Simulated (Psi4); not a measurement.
# GeSiH5 (SMILES [SiH2][GeH3]) at UPBE/heavy-aug-cc-pVDZ

Aim: the vertical ionisation energy of GeSiH5 at UPBE/heavy-aug-cc-pVDZ, from 2 runs. 

Program for the calculation: Psi4 1.11.

## (1) The structure to begin with

GeSiH5 has 7 atoms, charge 0, and is taken as a doublet. SMILES: `[SiH2][GeH3]`. The coordinates come from a PBE0-D4/def2-TZVP relaxation.

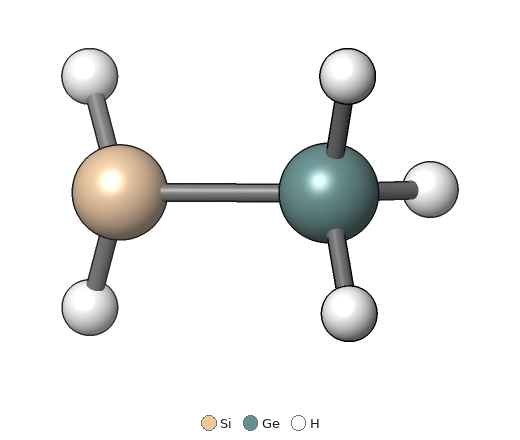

Viewed from a chosen angle; silicon light orange, germanium teal, hydrogen white.

## (2) The energy at UPBE/heavy-aug-cc-pVDZ

The input, job.py:

```python
import psi4

psi4.set_memory('1600 MB')
psi4.set_num_threads(1)
psi4.set_output_file('geh5si.out', False)

geom = psi4.geometry("""
0 2
Si    -0.094700    -1.423600    -0.163400
Ge     0.288700     0.914700    -0.097700
H      0.173200    -2.103400     1.133900
H     -1.456400    -1.784700    -0.645400
H      0.037100     1.517100    -1.489000
H     -0.633800     1.622900     0.913200
H      1.746900     1.189100     0.302700
symmetry c1
""")

psi4.set_options({
    'basis': 'heavy-aug-cc-pVDZ',
    'reference': 'uks',
    'puream': True,
    'scf_type': 'pk',
    'dft_radial_points': 99,
    'dft_spherical_points': 590,
    'maxiter': 100,
})

e = psi4.energy("pbe", molecule=geom)
print(f'pbe energy: {e:.10f} Eh')
```

Command:

```bash
$ python job.py
```

geh5si.out:

```text
[...]
  Running in c1 symmetry.
[...]
  Nuclear repulsion =  161.873842239471173
[...]
  Multiplicity = 2
[...]
  Nalpha       = 26
  Nbeta        = 25
[...]
    Number of basis functions: 88
[...]
   @UKS iter   1: -2368.01425940288755   -2.48815e+00   1.43440e-02 DIIS/ADIIS
[...]
   @UKS iter   9: -2368.92781801450474   -1.59816e-08   3.92602e-07 DIIS
[...]
   @S^2 Observed:                7.531461043E-01
[...]
    Orbital Energies [Eh]
    ---------------------
    Alpha Occupied:
       1A   -397.102199     2A    -65.438391     3A    -49.211935
       4A    -43.826407     5A    -43.826060     6A    -43.826040
       7A     -5.993982     8A     -5.070998     9A     -4.208718
      10A     -4.207941    11A     -4.207921    12A     -3.485757
      13A     -3.480944    14A     -3.480674    15A     -1.110169
      16A     -1.110036    17A     -1.109387    18A     -1.107758
      19A     -1.107607    20A     -0.526915    21A     -0.458412
      22A     -0.327782    23A     -0.313094    24A     -0.301435
      25A     -0.275717    26A     -0.190889
    Alpha Virtual:
[...]
  @UKS Final Energy: -2368.92781801450474
   => Energetics <=
    Nuclear Repulsion Energy =            161.8738422394711733
    One-Electron Energy =               -3620.2677582737733246
    Two-Electron Energy =                1190.6658949879069951
    DFT Exchange-Correlation Energy =    -101.1997969681097942
    Empirical Dispersion Energy =           0.0000000000000000
    VV10 Nonlocal Energy =                  0.0000000000000000
    Total Energy =                      -2368.9278180145047372
  UHF NO Occupations:
  HONO-2 :   24  A 1.9996828
  HONO-1 :   25  A 1.9990440
[...]
 Multipole Moments:
 ------------------------------------------------------------------------------------
     Multipole            Electronic (a.u.)      Nuclear  (a.u.)        Total (a.u.)
 ------------------------------------------------------------------------------------
 L = 1.  Multiply by 2.5417464519 to convert [e a0] to [Debye]
 Dipole X            :          2.0179247           -2.0235143           -0.0055896
 Dipole Y            :          6.9951318           -6.9605561            0.0345757
 Dipole Z            :         -0.5969881            0.6092153            0.0122272
 Magnitude           :                                                    0.0370976
[...]
```

Standard output:

```text
pbe energy: -2368.9278180145 Eh
```

It took 22 s on 1 thread of AMD EPYC 9R45 (Zen 5), shared host; peak memory 1 GiB.

## (3) The singlet cation, same level

The input, run.py:

```python
import psi4

psi4.set_memory(1600000000)
psi4.set_num_threads(1)
psi4.core.set_output_file('output.dat', False)

mol = psi4.geometry("""
1 1
Si    -0.094700    -1.423600    -0.163400
Ge     0.288700     0.914700    -0.097700
H      0.173200    -2.103400     1.133900
H     -1.456400    -1.784700    -0.645400
H      0.037100     1.517100    -1.489000
H     -0.633800     1.622900     0.913200
H      1.746900     1.189100     0.302700
units angstrom
symmetry c1
""")

psi4.set_options({
    'puream': True,
    'scf_type': 'pk',
    'dft_radial_points': 99,
    'dft_spherical_points': 590,
})

energy_value, wavefunction = psi4.energy("pbe/heavy-aug-cc-pVDZ", molecule=mol, return_wfn=True)
print(f'pbe/heavy-aug-cc-pVDZ energy: {energy_value:.10f} Eh')
```

Command:

```bash
$ python run.py
```

output.dat:

```text
[...]
  Running in c1 symmetry.
[...]
  Nuclear repulsion =  161.873842239471173
[...]
  Multiplicity = 1
[...]
  Nalpha       = 25
  Nbeta        = 25
[...]
    Number of basis functions: 88
[...]
   @RKS iter   1: -2367.74693861556125   -2.22083e+00   1.41866e-02 ADIIS/DIIS
[...]
   @RKS iter  10: -2368.62426226953949   -1.07958e-07   4.25144e-07 DIIS
[...]
    Orbital Energies [Eh]
    ---------------------
    Doubly Occupied:
       1A   -397.306604     2A    -65.729880     3A    -49.416488
       4A    -44.031637     5A    -44.030409     6A    -44.030086
       7A     -6.198391     8A     -5.356934     9A     -4.415581
      10A     -4.411603    11A     -4.410505    12A     -3.776839
      13A     -3.764110    14A     -3.763931    15A     -1.315722
      16A     -1.315452    17A     -1.313878    18A     -1.311107
      19A     -1.310551    20A     -0.746031    21A     -0.676830
      22A     -0.554476    23A     -0.512163    24A     -0.490925
      25A     -0.489814
[...]
  @RKS Final Energy: -2368.62426226953949
   => Energetics <=
    Nuclear Repulsion Energy =            161.8738422394711733
    One-Electron Energy =               -3608.8600152033204722
    Two-Electron Energy =                1179.2851338148052491
    DFT Exchange-Correlation Energy =    -100.9232231204953791
    Empirical Dispersion Energy =           0.0000000000000000
    VV10 Nonlocal Energy =                  0.0000000000000000
    Total Energy =                      -2368.6242622695394857
[...]
 Multipole Moments:
 ------------------------------------------------------------------------------------
     Multipole            Electronic (a.u.)      Nuclear  (a.u.)        Total (a.u.)
 ------------------------------------------------------------------------------------
 L = 1.  Multiply by 2.5417464519 to convert [e a0] to [Debye]
 Dipole X            :          1.7677293           -2.0235143           -0.2557851
 Dipole Y            :          5.0888560           -6.9605561           -1.8717002
 Dipole Z            :         -0.7052483            0.6092153           -0.0960330
 Magnitude           :                                                    1.8915364
[...]
```

On the terminal:

```text
pbe/heavy-aug-cc-pVDZ energy: -2368.6242622695 Eh
```

Run time: 17 s. Hardware: 1 thread of AMD EPYC 9R45 (Zen 5), shared host; peak memory 1 GiB.

## (4) What came out

Level: UPBE/heavy-aug-cc-pVDZ.

| quantity | value |
| --- | --- |
| doublet GeSiH5: total energy | -2368.92782 Eh |
| doublet GeSiH5: dipole moment | 0.09 D |
| doublet GeSiH5: HOMO energy (highest over α and β) | -5.19 eV |
| doublet GeSiH5: LUMO energy (lowest over α and β) | -3.59 eV |
| doublet GeSiH5: ⟨S²⟩ | 0.753 |
| singlet cation: total energy | -2368.62426 Eh |
| singlet cation: HOMO energy | -13.33 eV |
| singlet cation: LUMO energy | -11.15 eV |
| singlet cation: HOMO–LUMO gap | 2.18 eV |
| vertical ionisation energy (to the singlet cation) | 8.260 eV |

The vertical ionisation energy comes to 8.26 eV (797 kJ/mol). Only the singlet of the ionised species was computed; a triplet could lie lower.
